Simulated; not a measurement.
# States layer by layer in 2H-MoSSe on Au(111)

The density of states of 2H-MoSSe on Au(111), projected onto the atoms of each layer (PBE-D3(BJ), 12 × 12 k-points in the plane). Symbols along the top name the layers, the dashed line is the Fermi level. The brightest or darkest 1 % of values share one colour.

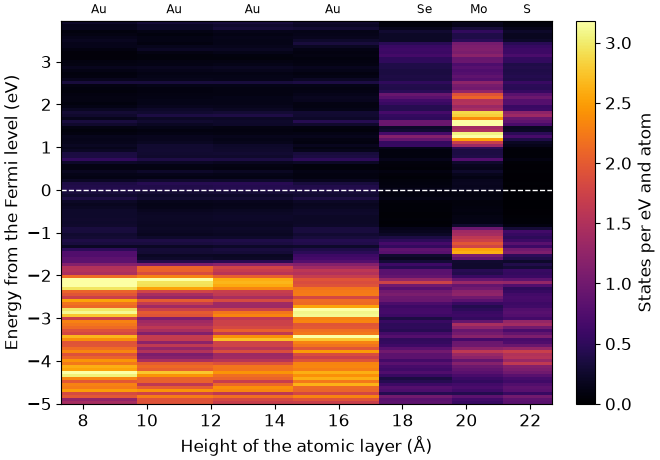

Within 1 eV of the Fermi level several layers, among them the Mo one at 20.4 Å, have the most states, 0.27 per eV and atom, and the S layer at 21.9 Å the fewest, 0.06. Spin–orbit coupling is left out.

Values given without a source come from calculations.

Run time: 7.3 min on 4 threads of Arm Neoverse V1, shared host (SCF and DOS, PBE-D3(BJ), Mo3Au16Se3S3, 25 atoms, k-mesh 12×12×1, cutoff 420 eV).
